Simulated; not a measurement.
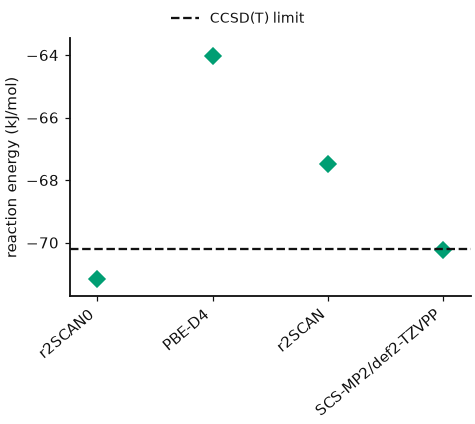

Electronic reaction energy of CH₇N₃Si (NC1(N)N[SiH2]1) + H₂ ([H][H]) → CH₆N₂Si (NC1N[SiH2]1) + NH₃ (N) (SMILES in brackets) at several levels (functionals in def2-TZVPP unless a basis is named), isolated molecules at PBE0-D4 triple-zeta geometries, minima by their frequencies, no zero-point or thermal terms. The line is frozen-core CCSD(T) at the basis limit (MP2 extrapolated from triple and quadruple zeta, plus CCSD(T) less MP2 in a smaller set). No dispersion term is added to r2SCAN0 and r2SCAN. The distance of SCS-MP2/def2-TZVPP to the limit includes basis error.

> What range do the values span, the line included?

From −71.2 kJ/mol (r2SCAN0) to −64.0 kJ/mol (PBE-D4).

> Give the values.

```
             level  kJ/mol  less CCSD(T) limit
           r2SCAN0   −71.2                −0.9
            PBE-D4   −64.0                 6.2
            r2SCAN   −67.5                 2.7
SCS-MP2/def2-TZVPP   −70.2                 0.0
     CCSD(T) limit   −70.2                 0.0
```
